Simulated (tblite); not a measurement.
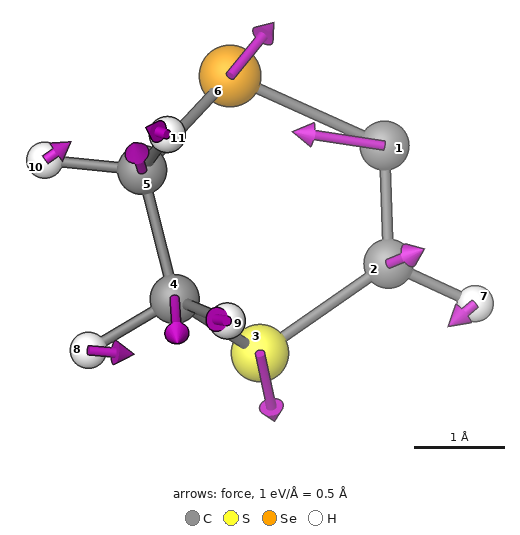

Starting geometry of C₄H₅SSe (multiplicity 2) with the computed forces as purple arrows. The picture is a ball-and-stick view, seen at a tilt.

These are results of GFN2-xTB geometry optimisation, gas phase in tblite, not measurements. 

Question: What follows when this structure is relaxed?

Answer: It isn't relaxed: the largest force vector, on S atoms, is 2.18 eV/Å. The final displacements have little in common with the starting forces (cosine between the two patterns 0.26). The energy falls by 78.9 kJ/mol in 57 geometry steps. The largest move after the best rigid fit is that of H9, 0.55 Å. By element the largest moves are H 0.55 Å, Se 0.50 Å, S 0.34 Å, C 0.29 Å. Some distances before and after: S3–Se6 3.109 → 3.425 Å, C1–Se6 1.936 → 1.813 Å, C5–Se6 1.935 → 2.014 Å, S3–C4 1.787 → 1.838 Å. Bond angles that change, for instance: C2–S3–C4 113.3° → 95.6°, C2–C1–Se6 115.8° → 132.0°, C1–Se6–C5 112.4° → 101.5°.

Timing: the GFN2-xTB geometry optimisation behind this (11 atoms in its input) took 0.33 s on one thread of Arm Neoverse V1, with a peak memory of 0.18 GiB. The host was shared with other jobs, which can slow a run.
